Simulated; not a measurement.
Molecular dynamics, with input and output: CH6O2SSi (part 1 of 3)

System: CH6O2SSi.
Method: RKS B3LYP-D4/6-31G*.

It belongs to a series of runs on one base structure; here: dynamics from the highest image of the converged band. Figures and captions count atoms from 1; the log counts them from 0 in places.

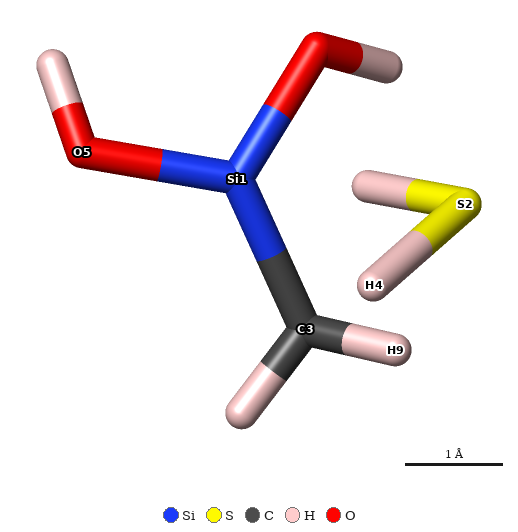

**Figure 1.** The structure as given in the input (stick view, seen at a tilt; atoms are numbered from 1 in the order of the input). Bond lengths as drawn: C–H 1.09 Å, C–Si 1.75 Å, H–O 0.97 to 1.00 Å, H–S 1.35 to 1.63 Å and O–Si 1.62 to 1.63 Å.

Input
```yaml
crystal:
  periodic: [false, false, false]
  atoms:
    - { symbol: Si, position_ang: [-0.99826, -0.42042, -0.069191] }
    - { symbol: S, position_ang: [2.16463, 0.743689, 0.995965] }
    - { symbol: C, position_ang: [0.418217, -0.830947, -1.010781] }
    - { symbol: H, position_ang: [1.341404, 0.05163, -0.233626] }
    - { symbol: O, position_ang: [-2.364797, 0.221663, -0.687252] }
    - { symbol: O, position_ang: [-0.853093, -0.142901, 1.519833] }
    - { symbol: H, position_ang: [1.789609, 1.990389, 0.630285] }
    - { symbol: H, position_ang: [0.365763, -0.723597, -2.093942] }
    - { symbol: H, position_ang: [0.927768, -1.746501, -0.70547] }
    - { symbol: H, position_ang: [-2.891323, 0.777015, -0.089912] }
    - { symbol: H, position_ang: [0.099981, 0.079882, 1.744091] }
basis:
  gaussian: { orbitals: "6-31G*" }
hamiltonian:
  xc: b3lyp
  dispersion: d4
md:
  timestep: 0.5
  n_steps: 200
  ensemble: nve
  temperature: 100.0
  initial_velocities: maxwell_boltzmann
  seed: 6465
```

Machine: 2 threads of Intel Xeon (Sapphire Rapids), 16 GiB of memory available, shared host.

Launched with:
```bash
dft run input.yaml --threads 2 --pin off --max-ram 3072MiB --backend cpu --events-out ev --progress --plain --runs-dir out
```

The program's output
```
Engine: dft, x86_64-unknown-linux-gnu
Functional definition: B3LYP
  parameter a0 = 0.2
  parameter ax = 0.72
  parameter ac = 0.81
  exchange = (1 - a0 - ax)*slater_x + ax*b88_x + a0*exact_x
  correlation = (1 - ac)*vwn_rpa_c + ac*lyp_c
984 factors; integrals over basis functions are off by at most 4.6e-4 eV
mean field evaluation 1: about -23930.1721 eV, gradient 7.8e1 eV
mean field evaluation 2: about -23916.5890 eV, gradient 1.1e2 eV
mean field evaluation 4: about -23941.8911 eV, gradient 3.1e0 eV
mean field evaluation 8: about -23941.9233 eV, gradient 1.8e-1 eV
mean field evaluation 16: about -23941.9234 eV, gradient 3.2e-5 eV
mean field -23941.92335115 eV, -879.8494547363 hartree, gradient 3.2e-5 eV, S^2 0.000000; 0 other end points of the search recorded, 0 dependent functions left out
the calculation of the forces begins
reference -23941.92360187 eV, -879.8494639501 hartree; 29, 29 occupied and 66, 66 virtual orbitals, 984 factors
md step     0: t =     0.00 fs  T =   100.0 K  F+E_penalty+E_count = -23942.35100191 eV  E_kin = 0.116334 eV  conserved = -23942.23466791 eV  (28 SCF iters)
these checks for a lower state are left out or cut short: starts, cluster_reference, orbital_swaps, neighbouring_geometries, increment
984 factors; integrals over basis functions are off by at most 4.6e-4 eV
mean field -23941.92040223 eV, -879.8493463654 hartree, gradient 1.3e-5 eV, S^2 0.000000; 0 other end points of the search recorded, 0 dependent functions left out
the calculation of the forces begins
reference -23941.92065309 eV, -879.8493555844 hartree; 29, 29 occupied and 66, 66 virtual orbitals, 984 factors
md step     1: t =     0.50 fs  T =    97.6 K  F+E_penalty+E_count = -23942.34812561 eV  E_kin = 0.113530 eV  conserved = -23942.23459559 eV  (26 SCF iters)
[... from here on the SCF iterations and repeated set-up lines of each step are left out, up to the last step ...]
md step     2: t =     1.00 fs  T =    91.3 K  F+E_penalty+E_count = -23942.34066632 eV  E_kin = 0.106235 eV  conserved = -23942.23443171 eV  (25 SCF iters)
md step     3: t =     1.50 fs  T =    83.3 K  F+E_penalty+E_count = -23942.33114721 eV  E_kin = 0.096904 eV  conserved = -23942.23424357 eV  (25 SCF iters)
md step     4: t =     2.00 fs  T =    76.0 K  F+E_penalty+E_count = -23942.32249542 eV  E_kin = 0.088396 eV  conserved = -23942.23409951 eV  (24 SCF iters)
md step     5: t =     2.50 fs  T =    71.3 K  F+E_penalty+E_count = -23942.31696136 eV  E_kin = 0.082913 eV  conserved = -23942.23404801 eV  (24 SCF iters)
md step     6: t =     3.00 fs  T =    69.8 K  F+E_penalty+E_count = -23942.31535273 eV  E_kin = 0.081250 eV  conserved = -23942.23410246 eV  (25 SCF iters)
md step     7: t =     3.50 fs  T =    71.0 K  F+E_penalty+E_count = -23942.31681770 eV  E_kin = 0.082579 eV  conserved = -23942.23423884 eV  (25 SCF iters)
md step     8: t =     4.00 fs  T =    72.9 K  F+E_penalty+E_count = -23942.31923545 eV  E_kin = 0.084835 eV  conserved = -23942.23440084 eV  (26 SCF iters)
md step     9: t =     4.50 fs  T =    73.6 K  F+E_penalty+E_count = -23942.32010216 eV  E_kin = 0.085583 eV  conserved = -23942.23451916 eV  (26 SCF iters)
md step    10: t =     5.00 fs  T =    71.4 K  F+E_penalty+E_count = -23942.31761030 eV  E_kin = 0.083071 eV  conserved = -23942.23453898 eV  (26 SCF iters)
md step    11: t =     5.50 fs  T =    66.2 K  F+E_penalty+E_count = -23942.31149157 eV  E_kin = 0.077045 eV  conserved = -23942.23444694 eV  (25 SCF iters)
md step    12: t =     6.00 fs  T =    59.2 K  F+E_penalty+E_count = -23942.30320512 eV  E_kin = 0.068921 eV  conserved = -23942.23428428 eV  (25 SCF iters)
md step    13: t =     6.50 fs  T =    52.6 K  F+E_penalty+E_count = -23942.29529400 eV  E_kin = 0.061166 eV  conserved = -23942.23412822 eV  (25 SCF iters)
md step    14: t =     7.00 fs  T =    48.3 K  F+E_penalty+E_count = -23942.29019367 eV  E_kin = 0.056144 eV  conserved = -23942.23404956 eV  (25 SCF iters)
md step    15: t =     7.50 fs  T =    47.3 K  F+E_penalty+E_count = -23942.28914564 eV  E_kin = 0.055073 eV  conserved = -23942.23407260 eV  (26 SCF iters)
md step    16: t =     8.00 fs  T =    49.6 K  F+E_penalty+E_count = -23942.29181584 eV  E_kin = 0.057647 eV  conserved = -23942.23416857 eV  (25 SCF iters)
md step    17: t =     8.50 fs  T =    53.7 K  F+E_penalty+E_count = -23942.29672048 eV  E_kin = 0.062438 eV  conserved = -23942.23428245 eV  (25 SCF iters)
md step    18: t =     9.00 fs  T =    58.2 K  F+E_penalty+E_count = -23942.30206507 eV  E_kin = 0.067698 eV  conserved = -23942.23436729 eV  (25 SCF iters)
md step    19: t =     9.50 fs  T =    62.0 K  F+E_penalty+E_count = -23942.30648871 eV  E_kin = 0.072088 eV  conserved = -23942.23440054 eV  (25 SCF iters)
md step    20: t =    10.00 fs  T =    64.5 K  F+E_penalty+E_count = -23942.30944036 eV  E_kin = 0.075057 eV  conserved = -23942.23438323 eV  (25 SCF iters)
md step    21: t =    10.50 fs  T =    66.1 K  F+E_penalty+E_count = -23942.31117905 eV  E_kin = 0.076847 eV  conserved = -23942.23433195 eV  (25 SCF iters)
md step    22: t =    11.00 fs  T =    67.3 K  F+E_penalty+E_count = -23942.31251350 eV  E_kin = 0.078242 eV  conserved = -23942.23427152 eV  (29 SCF iters)
md step    23: t =    11.50 fs  T =    68.9 K  F+E_penalty+E_count = -23942.31440495 eV  E_kin = 0.080176 eV  conserved = -23942.23422886 eV  (25 SCF iters)
md step    24: t =    12.00 fs  T =    71.6 K  F+E_penalty+E_count = -23942.31754322 eV  E_kin = 0.083318 eV  conserved = -23942.23422500 eV  (25 SCF iters)
md step    25: t =    12.50 fs  T =    75.4 K  F+E_penalty+E_count = -23942.32202180 eV  E_kin = 0.087755 eV  conserved = -23942.23426702 eV  (25 SCF iters)
md step    26: t =    13.00 fs  T =    79.9 K  F+E_penalty+E_count = -23942.32724419 eV  E_kin = 0.092904 eV  conserved = -23942.23434059 eV  (31 SCF iters)
md step    27: t =    13.50 fs  T =    84.0 K  F+E_penalty+E_count = -23942.33215077 eV  E_kin = 0.097736 eV  conserved = -23942.23441471 eV  (31 SCF iters)
md step    28: t =    14.00 fs  T =    87.0 K  F+E_penalty+E_count = -23942.33569548 eV  E_kin = 0.101237 eV  conserved = -23942.23445853 eV  (31 SCF iters)
md step    29: t =    14.50 fs  T =    88.4 K  F+E_penalty+E_count = -23942.33731105 eV  E_kin = 0.102849 eV  conserved = -23942.23446213 eV  (31 SCF iters)
md step    30: t =    15.00 fs  T =    88.2 K  F+E_penalty+E_count = -23942.33704431 eV  E_kin = 0.102598 eV  conserved = -23942.23444595 eV  (31 SCF iters)
md step    31: t =    15.50 fs  T =    86.7 K  F+E_penalty+E_count = -23942.33525009 eV  E_kin = 0.100810 eV  conserved = -23942.23444008 eV  (31 SCF iters)
md step    32: t =    16.00 fs  T =    84.0 K  F+E_penalty+E_count = -23942.33214037 eV  E_kin = 0.097687 eV  conserved = -23942.23445307 eV  (31 SCF iters)
md step    33: t =    16.50 fs  T =    80.1 K  F+E_penalty+E_count = -23942.32766036 eV  E_kin = 0.093203 eV  conserved = -23942.23445760 eV  (31 SCF iters)
md step    34: t =    17.00 fs  T =    75.2 K  F+E_penalty+E_count = -23942.32187969 eV  E_kin = 0.087465 eV  conserved = -23942.23441513 eV  (31 SCF iters)
md step    35: t =    17.50 fs  T =    69.8 K  F+E_penalty+E_count = -23942.31554502 eV  E_kin = 0.081230 eV  conserved = -23942.23431493 eV  (25 SCF iters)
md step    36: t =    18.00 fs  T =    65.4 K  F+E_penalty+E_count = -23942.31023485 eV  E_kin = 0.076046 eV  conserved = -23942.23418906 eV  (25 SCF iters)
md step    37: t =    18.50 fs  T =    63.4 K  F+E_penalty+E_count = -23942.30788990 eV  E_kin = 0.073798 eV  conserved = -23942.23409161 eV  (26 SCF iters)
md step    38: t =    19.00 fs  T =    65.3 K  F+E_penalty+E_count = -23942.31000439 eV  E_kin = 0.075938 eV  conserved = -23942.23406621 eV  (25 SCF iters)
md step    39: t =    19.50 fs  T =    71.2 K  F+E_penalty+E_count = -23942.31697145 eV  E_kin = 0.082849 eV  conserved = -23942.23412288 eV  (25 SCF iters)
md step    40: t =    20.00 fs  T =    80.5 K  F+E_penalty+E_count = -23942.32791100 eV  E_kin = 0.093670 eV  conserved = -23942.23424111 eV  (26 SCF iters)
md step    41: t =    20.50 fs  T =    91.6 K  F+E_penalty+E_count = -23942.34097189 eV  E_kin = 0.106588 eV  conserved = -23942.23438430 eV  (26 SCF iters)
md step    42: t =    21.00 fs  T =   102.6 K  F+E_penalty+E_count = -23942.35390339 eV  E_kin = 0.119391 eV  conserved = -23942.23451228 eV  (25 SCF iters)
md step    43: t =    21.50 fs  T =   111.8 K  F+E_penalty+E_count = -23942.36468257 eV  E_kin = 0.130090 eV  conserved = -23942.23459245 eV  (29 SCF iters)
md step    44: t =    22.00 fs  T =   118.1 K  F+E_penalty+E_count = -23942.37204210 eV  E_kin = 0.137439 eV  conserved = -23942.23460337 eV  (32 SCF iters)
md step    45: t =    22.50 fs  T =   121.4 K  F+E_penalty+E_count = -23942.37580447 eV  E_kin = 0.141262 eV  conserved = -23942.23454254 eV  (32 SCF iters)
md step    46: t =    23.00 fs  T =   122.5 K  F+E_penalty+E_count = -23942.37690544 eV  E_kin = 0.142471 eV  conserved = -23942.23443434 eV  (32 SCF iters)
md step    47: t =    23.50 fs  T =   122.6 K  F+E_penalty+E_count = -23942.37699416 eV  E_kin = 0.142664 eV  conserved = -23942.23433016 eV  (25 SCF iters)
md step    48: t =    24.00 fs  T =   123.2 K  F+E_penalty+E_count = -23942.37762795 eV  E_kin = 0.143338 eV  conserved = -23942.23428958 eV  (25 SCF iters)
md step    49: t =    24.50 fs  T =   124.7 K  F+E_penalty+E_count = -23942.37936997 eV  E_kin = 0.145027 eV  conserved = -23942.23434333 eV  (26 SCF iters)
md step    50: t =    25.00 fs  T =   126.3 K  F+E_penalty+E_count = -23942.38134551 eV  E_kin = 0.146882 eV  conserved = -23942.23446354 eV  (25 SCF iters)
md step    51: t =    25.50 fs  T =   126.5 K  F+E_penalty+E_count = -23942.38168043 eV  E_kin = 0.147107 eV  conserved = -23942.23457317 eV  (25 SCF iters)
md step    52: t =    26.00 fs  T =   123.9 K  F+E_penalty+E_count = -23942.37867521 eV  E_kin = 0.144083 eV  conserved = -23942.23459223 eV  (25 SCF iters)
md step    53: t =    26.50 fs  T =   118.2 K  F+E_penalty+E_count = -23942.37201577 eV  E_kin = 0.137526 eV  conserved = -23942.23448948 eV  (25 SCF iters)
md step    54: t =    27.00 fs  T =   110.9 K  F+E_penalty+E_count = -23942.36326345 eV  E_kin = 0.128965 eV  conserved = -23942.23429807 eV  (26 SCF iters)
md step    55: t =    27.50 fs  T =   104.2 K  F+E_penalty+E_count = -23942.35535807 eV  E_kin = 0.121264 eV  conserved = -23942.23409449 eV  (25 SCF iters)
md step    56: t =    28.00 fs  T =   101.0 K  F+E_penalty+E_count = -23942.35144912 eV  E_kin = 0.117492 eV  conserved = -23942.23395703 eV  (25 SCF iters)
md step    57: t =    28.50 fs  T =   102.9 K  F+E_penalty+E_count = -23942.35368020 eV  E_kin = 0.119748 eV  conserved = -23942.23393174 eV  (24 SCF iters)
md step    58: t =    29.00 fs  T =   110.4 K  F+E_penalty+E_count = -23942.36245662 eV  E_kin = 0.128437 eV  conserved = -23942.23402010 eV  (25 SCF iters)
md step    59: t =    29.50 fs  T =   122.2 K  F+E_penalty+E_count = -23942.37640257 eV  E_kin = 0.142215 eV  conserved = -23942.23418760 eV  (25 SCF iters)
md step    60: t =    30.00 fs  T =   136.3 K  F+E_penalty+E_count = -23942.39289848 eV  E_kin = 0.158518 eV  conserved = -23942.23438026 eV  (26 SCF iters)
md step    61: t =    30.50 fs  T =   149.9 K  F+E_penalty+E_count = -23942.40894500 eV  E_kin = 0.174404 eV  conserved = -23942.23454083 eV  (31 SCF iters)
md step    62: t =    31.00 fs  T =   161.1 K  F+E_penalty+E_count = -23942.42208813 eV  E_kin = 0.187466 eV  conserved = -23942.23462211 eV  (31 SCF iters)
md step    63: t =    31.50 fs  T =   169.0 K  F+E_penalty+E_count = -23942.43115787 eV  E_kin = 0.196552 eV  conserved = -23942.23460587 eV  (31 SCF iters)
md step    64: t =    32.00 fs  T =   173.7 K  F+E_penalty+E_count = -23942.43654033 eV  E_kin = 0.202023 eV  conserved = -23942.23451689 eV  (31 SCF iters)
md step    65: t =    32.50 fs  T =   176.5 K  F+E_penalty+E_count = -23942.43976801 eV  E_kin = 0.205347 eV  conserved = -23942.23442105 eV  (29 SCF iters, 3 dispersion substeps)
md step    66: t =    33.00 fs  T =   178.9 K  F+E_penalty+E_count = -23942.44249053 eV  E_kin = 0.208098 eV  conserved = -23942.23439249 eV  (31 SCF iters, 3 dispersion substeps)
md step    67: t =    33.50 fs  T =   181.3 K  F+E_penalty+E_count = -23942.44534567 eV  E_kin = 0.210885 eV  conserved = -23942.23446077 eV  (31 SCF iters, 3 dispersion substeps)
md step    68: t =    34.00 fs  T =   183.0 K  F+E_penalty+E_count = -23942.44750873 eV  E_kin = 0.212927 eV  conserved = -23942.23458154 eV  (31 SCF iters, 3 dispersion substeps)
md step    69: t =    34.50 fs  T =   182.8 K  F+E_penalty+E_count = -23942.44735016 eV  E_kin = 0.212690 eV  conserved = -23942.23465993 eV  (31 SCF iters, 3 dispersion substeps)
md step    70: t =    35.00 fs  T =   179.8 K  F+E_penalty+E_count = -23942.44384226 eV  E_kin = 0.209225 eV  conserved = -23942.23461699 eV  (31 SCF iters, 3 dispersion substeps)
md step    71: t =    35.50 fs  T =   174.8 K  F+E_penalty+E_count = -23942.43774915 eV  E_kin = 0.203305 eV  conserved = -23942.23444408 eV  (31 SCF iters, 3 dispersion substeps)
md step    72: t =    36.00 fs  T =   169.8 K  F+E_penalty+E_count = -23942.43176458 eV  E_kin = 0.197552 eV  conserved = -23942.23421273 eV  (25 SCF iters, 3 dispersion substeps)
md step    73: t =    36.50 fs  T =   168.0 K  F+E_penalty+E_count = -23942.42945024 eV  E_kin = 0.195417 eV  conserved = -23942.23403294 eV  (25 SCF iters, 3 dispersion substeps)
md step    74: t =    37.00 fs  T =   171.6 K  F+E_penalty+E_count = -23942.43357674 eV  E_kin = 0.199585 eV  conserved = -23942.23399219 eV  (26 SCF iters, 3 dispersion substeps)
md step    75: t =    37.50 fs  T =   181.1 K  F+E_penalty+E_count = -23942.44477622 eV  E_kin = 0.210663 eV  conserved = -23942.23411286 eV  (26 SCF iters, 3 dispersion substeps)
md step    76: t =    38.00 fs  T =   195.0 K  F+E_penalty+E_count = -23942.46116473 eV  E_kin = 0.226815 eV  conserved = -23942.23434923 eV  (25 SCF iters, 3 dispersion substeps)
md step    77: t =    38.50 fs  T =   210.1 K  F+E_penalty+E_count = -23942.47901148 eV  E_kin = 0.244395 eV  conserved = -23942.23461667 eV  (25 SCF iters, 3 dispersion substeps)
md step    78: t =    39.00 fs  T =   222.8 K  F+E_penalty+E_count = -23942.49403375 eV  E_kin = 0.259204 eV  conserved = -23942.23482963 eV  (31 SCF iters, 3 dispersion substeps)
md step    79: t =    39.50 fs  T =   230.2 K  F+E_penalty+E_count = -23942.50274939 eV  E_kin = 0.267822 eV  conserved = -23942.23492783 eV  (31 SCF iters, 3 dispersion substeps)
md step    80: t =    40.00 fs  T =   230.9 K  F+E_penalty+E_count = -23942.50347484 eV  E_kin = 0.268590 eV  conserved = -23942.23488453 eV  (31 SCF iters, 3 dispersion substeps)
md step    81: t =    40.50 fs  T =   225.3 K  F+E_penalty+E_count = -23942.49677345 eV  E_kin = 0.262060 eV  conserved = -23942.23471300 eV  (31 SCF iters, 3 dispersion substeps)
md step    82: t =    41.00 fs  T =   215.6 K  F+E_penalty+E_count = -23942.48524635 eV  E_kin = 0.250777 eV  conserved = -23942.23446911 eV  (25 SCF iters, 3 dispersion substeps)
md step    83: t =    41.50 fs  T =   204.9 K  F+E_penalty+E_count = -23942.47265094 eV  E_kin = 0.238414 eV  conserved = -23942.23423708 eV  (25 SCF iters, 3 dispersion substeps)
md step    84: t =    42.00 fs  T =   196.4 K  F+E_penalty+E_count = -23942.46258260 eV  E_kin = 0.228488 eV  conserved = -23942.23409482 eV  (25 SCF iters, 3 dispersion substeps)
md step    85: t =    42.50 fs  T =   191.9 K  F+E_penalty+E_count = -23942.45726858 eV  E_kin = 0.223195 eV  conserved = -23942.23407350 eV  (26 SCF iters, 3 dispersion substeps)
md step    86: t =    43.00 fs  T =   191.6 K  F+E_penalty+E_count = -23942.45707723 eV  E_kin = 0.222932 eV  conserved = -23942.23414485 eV  (29 SCF iters, 3 dispersion substeps)
md step    87: t =    43.50 fs  T =   194.9 K  F+E_penalty+E_count = -23942.46093367 eV  E_kin = 0.226689 eV  conserved = -23942.23424498 eV  (25 SCF iters, 3 dispersion substeps)
md step    88: t =    44.00 fs  T =   200.3 K  F+E_penalty+E_count = -23942.46727854 eV  E_kin = 0.232960 eV  conserved = -23942.23431815 eV  (25 SCF iters, 3 dispersion substeps)
md step    89: t =    44.50 fs  T =   206.8 K  F+E_penalty+E_count = -23942.47494940 eV  E_kin = 0.240609 eV  conserved = -23942.23434056 eV  (25 SCF iters, 3 dispersion substeps)
md step    90: t =    45.00 fs  T =   214.2 K  F+E_penalty+E_count = -23942.48356741 eV  E_kin = 0.249241 eV  conserved = -23942.23432671 eV  (25 SCF iters, 3 dispersion substeps)
md step    91: t =    45.50 fs  T =   222.6 K  F+E_penalty+E_count = -23942.49332430 eV  E_kin = 0.259005 eV  conserved = -23942.23431913 eV  (25 SCF iters, 3 dispersion substeps)
md step    92: t =    46.00 fs  T =   232.1 K  F+E_penalty+E_count = -23942.50433160 eV  E_kin = 0.269964 eV  conserved = -23942.23436768 eV  (25 SCF iters, 3 dispersion substeps)
md step    93: t =    46.50 fs  T =   241.9 K  F+E_penalty+E_count = -23942.51586748 eV  E_kin = 0.281367 eV  conserved = -23942.23450024 eV  (26 SCF iters, 3 dispersion substeps)
md step    94: t =    47.00 fs  T =   250.4 K  F+E_penalty+E_count = -23942.52596357 eV  E_kin = 0.291263 eV  conserved = -23942.23470093 eV  (31 SCF iters, 3 dispersion substeps)
md step    95: t =    47.50 fs  T =   255.1 K  F+E_penalty+E_count = -23942.53168575 eV  E_kin = 0.296784 eV  conserved = -23942.23490166 eV  (31 SCF iters, 3 dispersion substeps)
md step    96: t =    48.00 fs  T =   253.7 K  F+E_penalty+E_count = -23942.53018526 eV  E_kin = 0.295179 eV  conserved = -23942.23500601 eV  (31 SCF iters, 3 dispersion substeps)
md step    97: t =    48.50 fs  T =   245.2 K  F+E_penalty+E_count = -23942.52016796 eV  E_kin = 0.285237 eV  conserved = -23942.23493069 eV  (31 SCF iters, 3 dispersion substeps)
md step    98: t =    49.00 fs  T =   230.8 K  F+E_penalty+E_count = -23942.50312298 eV  E_kin = 0.268467 eV  conserved = -23942.23465573 eV  (31 SCF iters, 3 dispersion substeps)
md step    99: t =    49.50 fs  T =   214.3 K  F+E_penalty+E_count = -23942.48356013 eV  E_kin = 0.249303 eV  conserved = -23942.23425717 eV  (25 SCF iters, 3 dispersion substeps)
md step   100: t =    50.00 fs  T =   201.1 K  F+E_penalty+E_count = -23942.46778609 eV  E_kin = 0.233892 eV  conserved = -23942.23389428 eV  (25 SCF iters, 3 dispersion substeps)
md step   101: t =    50.50 fs  T =   195.7 K  F+E_penalty+E_count = -23942.46144827 eV  E_kin = 0.227709 eV  conserved = -23942.23373922 eV  (25 SCF iters, 3 dispersion substeps)
md step   102: t =    51.00 fs  T =   200.3 K  F+E_penalty+E_count = -23942.46693844 eV  E_kin = 0.233063 eV  conserved = -23942.23387585 eV  (25 SCF iters, 3 dispersion substeps)
md step   103: t =    51.50 fs  T =   213.1 K  F+E_penalty+E_count = -23942.48213975 eV  E_kin = 0.247896 eV  conserved = -23942.23424393 eV  (25 SCF iters, 3 dispersion substeps)
md step   104: t =    52.00 fs  T =   229.2 K  F+E_penalty+E_count = -23942.50133715 eV  E_kin = 0.266664 eV  conserved = -23942.23467291 eV  (25 SCF iters, 3 dispersion substeps)
md step   105: t =    52.50 fs  T =   243.1 K  F+E_penalty+E_count = -23942.51777989 eV  E_kin = 0.282795 eV  conserved = -23942.23498513 eV  (31 SCF iters, 3 dispersion substeps)
```

Run time: the B3LYP-D4/6-31G* dynamics run behind this (11 atoms in its input) took 8.6 min (wall time) on 2 threads of Intel Xeon Platinum 8488C (Sapphire Rapids). The machine was shared with other jobs. The program was a development build.
